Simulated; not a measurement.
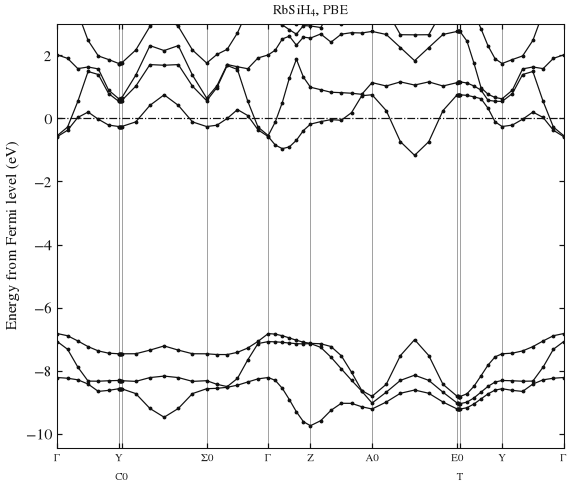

Figure made from data computed with an electronic-structure code.

Band structure. Energies are counted from the Fermi level. The path runs straight from each named point to the next. The path has few k points, so lines between them are rough.

This input was run:

```
crystal:
  lattice:
    - [2.761681, 2.641498, 0.0]
    - [2.761681, -2.641498, 0.0]
    - [0.0, 0.0, -4.023033]
  atoms:
    - { symbol: Rb, position: [0.0, 0.0, 0.0] }
    - { symbol: Si, position: [0.5, 0.5, 0.5] }
    - { symbol: H, position: [0.501, 0.259, 0.673] }
    - { symbol: H, position: [0.499, 0.741, 0.673] }
    - { symbol: H, position: [0.259, 0.501, 0.327] }
    - { symbol: H, position: [0.741, 0.499, 0.327] }
  symmetry: { tolerance: 0.0003 }
kpoints:
  mp_grid: { grid: [7, 7, 6], shift: [0, 0, 0] }
  band_path:
    path:
      - [0.0, 0.0, 0.0]
      - [0.5, 0.5, 0.0]
      - [0.52128557, 0.47871443, 0.0]
      - [0.47871443, -0.47871443, 0.0]
      - [0.0, 0.0, 0.0]
      - [0.0, 0.0, 0.5]
      - [0.47871443, -0.47871443, 0.5]
      - [0.52128557, 0.47871443, 0.5]
      - [0.5, 0.5, 0.5]
      - [0.5, 0.5, 0.0]
      - [0.0, 0.0, 0.0]
    npoints: 6
magnetization:
  spin_polarized: false
scf:
  occupations: { method: gaussian, width: 0.015 }
  lower_state_search: "off"
  max_iter: 200
hamiltonian:
  pseudopotentials: { kind: paw }
  xc: pbe
basis:
  ecutwfc: 420
  fft_grid_basis: typed
output:
  forces: true
  stress: true
  eigenvalues: true
  bader: true
  populations: true
  elf: true
  write_potential: true
  volumetric_format: npy
  dos:
    e_range: [-12, 8]
    de: 0.05
    projected: { site_lists: { H: [H], Rb: [Rb], Si: [Si] } }
checkpoint:
  read: saved_state
```

### Metal, semiconductor or insulator?

A metal: bands cross the Fermi level along this path.

### Which levels at T lie nearest to the Fermi level?

At T the nearest levels lie 8.82 eV below and 0.75 eV above the Fermi level.

The structure was built from a prototype or by substitution, so it need not be a known phase. The atoms aren't at rest in this cell (largest force 12.9 eV/Å), so the relaxed material can differ. The cell is at 68 GPa in this functional.

Timing: the run behind this (6 atoms in its input) took 62 s on one thread (processor not recorded). The program was a development build.
